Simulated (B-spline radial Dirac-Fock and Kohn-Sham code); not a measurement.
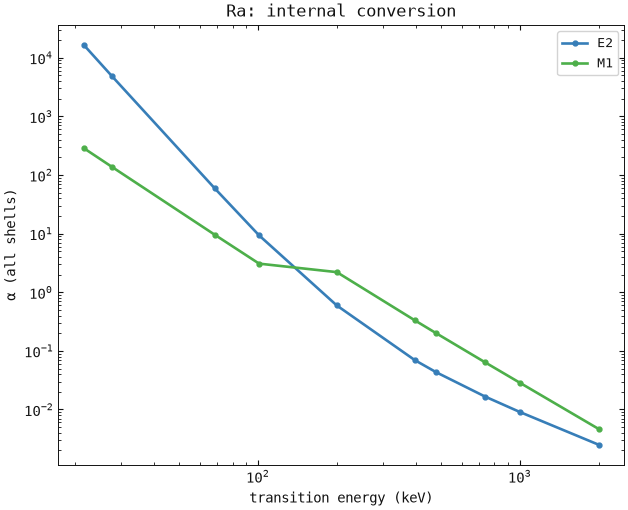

Total internal conversion coefficients against transition energy, at the marked points and joined by straight lines (also across edges). The total sums all shells and leaves out internal pair formation. System: radium (Z = 88). Level of theory: a Dirac–Hartree–Slater potential of the neutral atom, no hole, surface-current nucleus; calculated with a B-spline radial code.

**How do the multipoles rank at 397 keV?**

M1 (0.332), E2 (0.0696).

**Above what energy does an E2 transition emit more photons than conversion electrons?**

Between 101 and 200 keV, where α drops through 1.
